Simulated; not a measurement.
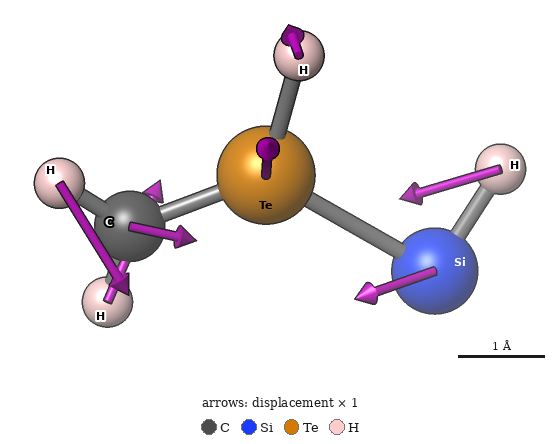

This is a relaxation of CH$_{4}$SiTe. The starting structure is drawn; purple arrows show the displacements, at their true length. The two geometries are superimposed by the best rigid fit.

The picture is a ball-and-stick view, seen at a tilt.

These are results of RKS PBE-D4/def2-SVP, not measurements. (force threshold 0.03 eV/Å; at most 250 steps)

What happened in the run?

Answer. The atom that moves furthest after the best rigid fit is an H atom (1.61 Å). Largest moves by element: H 1.61 Å, Te 1.40 Å, Si 1.15 Å, C 0.84 Å. Among the contacts that change: C–Si 3.683 → 1.938 Å, C–Te 1.698 → 2.230 Å, Si–Te 2.462 → 2.723 Å, H–Si 1.420 → 1.546 Å. Bond angles that change, for instance: C–Te–Si 123.6° → 44.7°, C–Te–H 122.9° → 92.4°, Si–Te–H 113.5° → 98.1°. After 24 geometry steps the energy has fallen by 5.159 eV. The largest force component goes from 13 to 0.0094 eV/Å. Cost: 18 s on 2 threads of INTEL XEON PLATINUM 8581C @ 2.30GHz (shared host).

Hardware: 2 threads of Intel Xeon Platinum 8581C. The machine was shared, and the program was a development build.
